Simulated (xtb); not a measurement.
## Run report: CH3F3Si (charge −1), frequency calculation (part 1 of 2)

- system: CH3F3Si, charge −1, multiplicity 2
- method: GFN2-xTB, GBSA solvent methanol (xtb 6.7.1)

The geometry was optimised with GFN2-xTB/GBSA(methanol).

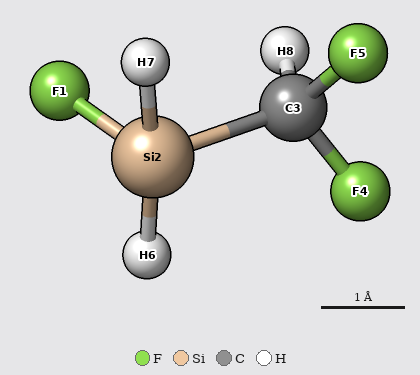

Figure 1. The input geometry (ball-and-stick view, seen at a tilt; atoms are numbered from 1 in the order of the input).

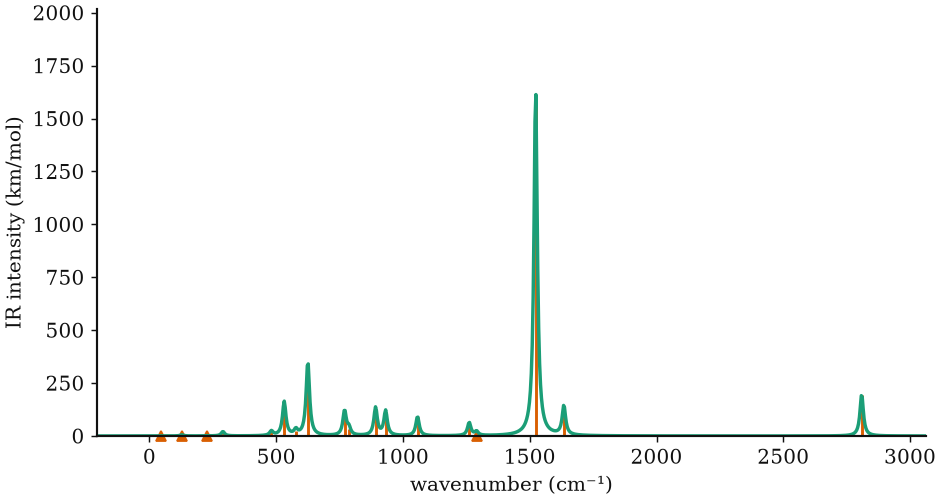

Figure 2. Harmonic infrared spectrum, unscaled: sticks (degenerate modes added up, dark ones marked on the axis) with a Lorentzian envelope of 16 cm⁻¹ full width, scaled to the tallest stick. 18 modes from 47 to 2809 cm⁻¹, none imaginary. The strongest line is at 1523 cm⁻¹ (1613 km/mol).

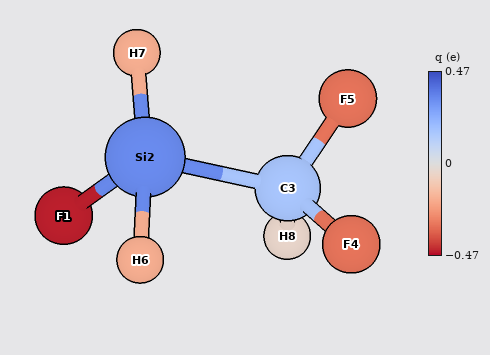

Figure 3. Mulliken charges, as the colour of each atom (ball-and-stick view, seen at a tilt; atoms are numbered from 1 in the order of the input). By element: F −0.45 to −0.32, Si +0.33, C +0.16 and H −0.18 to −0.05 e.

The input and output of the run follow.

### The input (struc.tmol)
```
$coord
     -2.656425807909      1.146440148027      2.712588468333  f
      0.336409044706      0.196153571736      2.060708544382  si
      0.307798591179     -0.313524461337     -1.574444217993  c
      0.935546712518     -2.734263626982     -2.324363133290  f
      1.997705075387      1.189336931056     -2.880112689281  f
     -0.471581154400     -2.527300821813      2.611431428882  h
      1.104941762330      2.974107666720      1.829802909214  h
     -1.554394223811      0.069050592594     -2.435592412985  h
$end
```

Launched with:
```bash
xtb struc.tmol --norestart --chrg -1 -u 1 --hess --gbsa methanol | tee struc.out
```

### The program's output
```
* xtb version 6.7.1
   ID    Z sym.   atoms
    1    9 f      1, 4, 5
    2   14 si     2
    3    6 c      3
    4    1 h      6-8

           -------------------------------------------------
          |                Calculation Setup                |
           -------------------------------------------------

          program call               : xtb struc.tmol --norestart --chrg -1 -u 1 --hess --gbsa methanol
          coordinate file            : struc.tmol
          omp threads                :                     1

           -------------------------------------------------
          |                 G F N 2 - x T B                 |
           -------------------------------------------------

      * Hamiltonian:
        H0-scaling (s, p, d)           1.850000    2.230000    2.230000
        zeta-weighting                 0.500000
      * Dispersion:
        s8                             2.700000
        a1                             0.520000
        a2                             5.000000
        s9                             5.000000
      * Repulsion:
        kExp                           1.500000    1.000000
        rExp                           1.000000
      * Coulomb:
        alpha                          2.000000
        third order                    shell-resolved
        anisotropic                    true
        a3                             3.000000
        a5                             4.000000
        cn-shift                       1.200000
        cn-exp                         4.000000
        max-rad                        5.000000

      * Solvation model:               GBSA
        Solvent                        methanol
        Parameter file                 internal GFN2-xTB/GBSA
        Dielectric constant                3.2700E+01
        Reference state                gsolv [1 M gas/solution]
        Free energy shift                  3.3569E-03 Eh       2.1065E+00 kcal/mol
        Temperature                        2.9815E+02 K
        Density                            7.9200E-01 kg/L
        Solvent mass                       3.2040E+01 g/mol
        Interaction kernel             Still
        Born radius scaling (c1)           1.6087E+00
        Born radii integrator          GBOBC
        Born offset                        5.6550E-04 a0       1.0686E-03 AA
        H-bond correction              true
        Ion screening                  false
        Surface tension                    1.0000E-05 Eh       1.5569E+01 dyn/cm
        Grid points                               230 per atom

          ...................................................
          :                      SETUP                      :
          :.................................................:
          :  # basis functions                  29          :
          :  # atomic orbitals                  28          :
          :  # shells                           14          :
          :  # electrons                        33          :
          :  max. iterations                   250          :
          :  Hamiltonian                  GFN2-xTB          :
          :  restarted?                      false          :
          :  GBSA solvation                   true          :
          :  PC potential                    false          :
          :  electronic temp.          300.0000000     K    :
          :  accuracy                    1.0000000          :
          :  -> integral cutoff          0.2500000E+02      :
          :  -> integral neglect         0.1000000E-07      :
          :  -> SCF convergence          0.1000000E-05 Eh   :
          :  -> wf. convergence          0.1000000E-03 e    :
          :  Broyden damping             0.4000000          :
          :  net charge                         -1          :
          :  unpaired electrons                  1          :
          ...................................................

 iter      E             dE          RMSdq      gap      omega  full diag
   1    -19.8921880 -0.198922E+02  0.918E+00    2.50       0.0  T
   2    -19.9323247 -0.401366E-01  0.733E+00    2.37       1.0  T
   3    -19.9353457 -0.302108E-02  0.375E+00    2.41       1.0  T
   4    -19.9368018 -0.145606E-02  0.159E+00    2.44       1.0  T
   5    -19.9374584 -0.656595E-03  0.470E-01    2.50       1.0  T
   6    -19.9375019 -0.435275E-04  0.203E-01    2.52       1.0  T
   7    -19.9375038 -0.189758E-05  0.565E-02    2.51       1.0  T
   8    -19.9375123 -0.844178E-05  0.199E-02    2.52       1.8  T
   9    -19.9375122  0.145291E-07  0.661E-03    2.51       5.3  T
  10    -19.9375122  0.347348E-08  0.489E-03    2.51       7.2  T
  11    -19.9375123 -0.649916E-07  0.472E-04    2.51      74.9  T
  12    -19.9375123 -0.252577E-09  0.200E-04    2.51     176.9  T

   *** convergence criteria satisfied after 12 iterations ***

         #    Occupation            Energy/Eh            Energy/eV
      -------------------------------------------------------------
         1        2.0000           -0.8140779             -22.1522
       ...           ...                  ...                  ...
        11        2.0000           -0.4689613             -12.7611
        12        2.0000           -0.4482832             -12.1984
        13        2.0000           -0.4444265             -12.0935
        14        2.0000           -0.4361952             -11.8695
        15        2.0000           -0.3917216             -10.6593
        16        2.0000           -0.3675533             -10.0016
        17        1.0000           -0.2140514              -5.8246 (HOMO)
        18                         -0.1216451              -3.3101 (LUMO)
        19                         -0.0393610              -1.0711
        20                          0.0106843               0.2907
        21                          0.0181530               0.4940
        22                          0.0966271               2.6294
       ...                                ...                  ...
        28                          1.1785784              32.0708
      -------------------------------------------------------------
                  HL-Gap            0.0924063 Eh            2.5145 eV
             Fermi-level           -0.2293253 Eh           -6.2403 eV

 SCC (total)                   0 d,  0 h,  0 min,  0.005 sec
 SCC setup                      ...        0 min,  0.000 sec (  4.456%)
 Dispersion                     ...        0 min,  0.000 sec (  0.725%)
 classical contributions        ...        0 min,  0.000 sec (  0.161%)
 integral evaluation            ...        0 min,  0.001 sec ( 12.942%)
 iterations                     ...        0 min,  0.003 sec ( 56.470%)
 molecular gradient             ...        0 min,  0.001 sec ( 21.625%)
 printout                       ...        0 min,  0.000 sec (  3.248%)

         :::::::::::::::::::::::::::::::::::::::::::::::::::::
         ::                     SUMMARY                     ::
         :::::::::::::::::::::::::::::::::::::::::::::::::::::
         :: total energy             -19.883197575997 Eh    ::
         :: w/o Gsasa/hb/shift       -19.882656552625 Eh    ::
         :: gradient norm              0.000487440604 Eh/a0 ::
         :: HOMO-LUMO gap              2.514504213795 eV    ::
         ::.................................................::
         :: SCC energy               -19.937511063499 Eh    ::
         :: -> isotropic ES            0.160642389425 Eh    ::
         :: -> anisotropic ES         -0.004850487423 Eh    ::
         :: -> anisotropic XC         -0.017953878529 Eh    ::
         :: -> dispersion             -0.004876384722 Eh    ::
         :: -> Gsolv                  -0.088671210762 Eh    ::
         ::    -> Gelec               -0.088130187391 Eh    ::
         ::    -> Gsasa               -0.002225140405 Eh    ::
         ::    -> Ghb                 -0.001672812489 Eh    ::
         ::    -> Gshift               0.003356929523 Eh    ::
         :: repulsion energy           0.054313487503 Eh    ::
         :: add. restraining           0.000000000000 Eh    ::
         :: total charge              -1.000000000000 e     ::
         :::::::::::::::::::::::::::::::::::::::::::::::::::::

           -------------------------------------------------
          |                Numerical Hessian                |
           -------------------------------------------------
step length          :   0.00500
SCC accuracy         :   0.30000
Hessian scale factor :   1.00000
frozen atoms in %    :   0.00000    0
RMS gradient         :   0.00049
estimated CPU  time      0.00 min

writing file <hessian>, containing the non-mass-weighted Hessian matrix in atomic units (Eₕ/Bohr²).

 projected vibrational frequencies (cm⁻¹)
eigval :       -0.00    -0.00     0.00     0.00     0.00     0.00
eigval :       46.76   127.67   228.98   289.90   481.12   531.65
eigval :      577.60   624.75   769.77   786.89   892.02   931.54
eigval :     1057.38  1261.29  1290.28  1523.30  1634.66  2809.25
           -------------------------------------------------
          |                Property Printout                |
           -------------------------------------------------

    * Orbital Energies and Occupations
```

Run time: the xtb run behind this (8 atoms in its input) took 0.17 s (wall time) on one thread of Arm Neoverse V1. The host was shared with other jobs.
